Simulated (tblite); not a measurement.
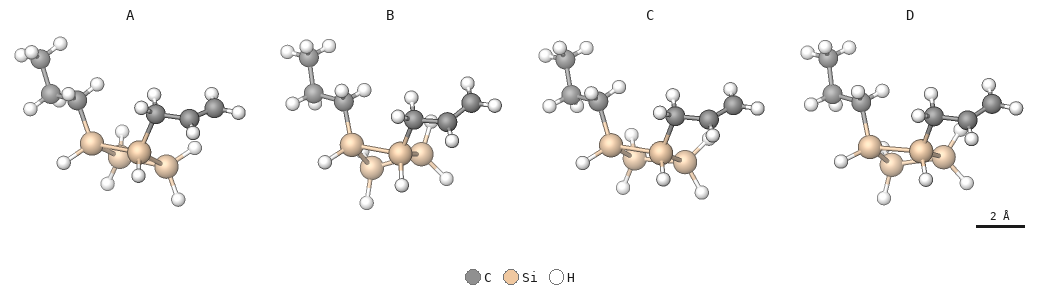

4 geometries from one relaxation of C6H18Si4, in shuffled order. Style: ball-and-stick. Shown at a tilt.

Method: GFN2-xTB geometry optimisation, gas phase in tblite 0.8.0. 

Order the frames from highest to lowest energy.

B, D, C, A. They are steps 0, 48, 86, 155, at +0.635 eV, +0.052 eV, +0.018 eV relative to the last. The energy falls by 0.635 eV in 155 geometry steps. The largest move after the best rigid fit is that of an H atom, 1.55 Å. Largest moves by element: H 1.55 Å, Si 0.66 Å, C 0.49 Å. Some distances before and after: Si–Si 2.267 → 2.360 Å, C–Si 1.844 → 1.927 Å, Si–Si 2.284 → 2.366 Å, C–Si 1.855 → 1.913 Å. Among the angles between lasting bonds that change: H–Si–H 113.9° → 102.2°, H–Si–H 113.2° → 102.7°, C–Si–H 113.8° → 104.3°. Among other motions, torsion angles change about Si–Si by about 30°, Si–Si by about 30°, Si–Si by about 25°.

Time and hardware: the GFN2-xTB geometry optimisation behind this (28 atoms in its input) took 2.7 s of wall time on one thread of Arm Neoverse V1, with a peak memory of 0.19 GiB. The host was shared, so the time is rough.
